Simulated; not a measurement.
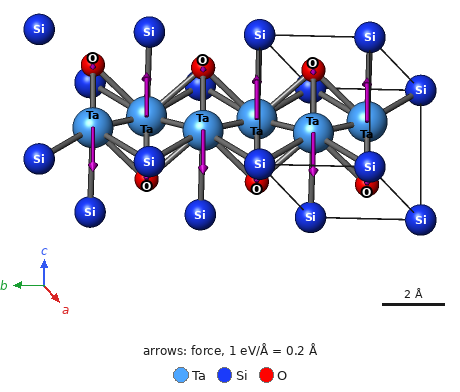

Starting geometry of solid Ta$_{2}$SiO$_{2}$ (a generated structure, set up in P-3m1) (coarse preliminary run) with the computed forces as purple arrows. The picture is a ball-and-stick view of the cell of the calculation, repeated 1 × 3 × 1 with one cell outlined, seen from a free direction.

Method: DFT PBE, scalar-relativistic, plane waves, PAW. Set-up: plane-wave cutoff 420 eV; k-point mesh 6 × 6 × 4; occupations gaussian; smearing width 0.1 eV; no spin polarisation; cell and atoms relaxed; force threshold 0.04 eV/Å; at most 70 steps.

Is this structure relaxed? If not, where do the atoms go?

Answer. It isn't relaxed: the largest force vector, on Ta atoms, is 8.56 eV/Å. The final displacements have little in common with the starting forces (cosine between the two patterns 0.22). The largest moves relative to the cell, 1.07 Å, are those of O atoms. Largest moves by element: O 1.07 Å, Ta 0.11 Å. Si stays in place. The volume changes by +30.7 %, with a = b 3.564 → 2.921 Å (−18.0 %), c 4.978 → 9.684 Å (+94.5 %). Among the contacts that change: O–Ta 2.563 → 5.939 Å, O–Ta 2.415 → 3.745 Å, Si–Ta 2.810 → 3.984 Å, O–Si 2.158 → 2.876 Å. Near contacts open: Si–Ta (2.81 → 3.98 Å). Among the angles between lasting bonds that change: Ta–Ta–Ta 98.2° → 58.5°, Ta–Ta–O 60.8° → 92.8°, Ta–O–Ta 95.1° → 87.3°. The space group stays P-3m1 (No. 164). The energy falls by 1830 meV per atom in 33 accepted moves (38 points after the start). Largest force component: 8.6 eV/Å at the start, 0.031 eV/Å at the end. The pressure goes from 53.02 to 0.20 GPa. The line search rejected the trial step at point 19 of the run, counted from 0. The SCF was repeated 4 times at an unchanged geometry on a basis and grid sized afresh for the cell, which shifted the energy by 274 meV per atom at most.

Run time: the PBE cell relaxation behind this (5 atoms in its input) took 1.9 min on one thread of Arm Neoverse V1, with a peak memory of 0.36 GiB. Command: `dft run input.yaml --threads 1 --pin off --max-ram 2048MiB --backend cpu --events-out ev --progress --plain --runs-dir out`. The host was shared with other jobs. The program was a development build.
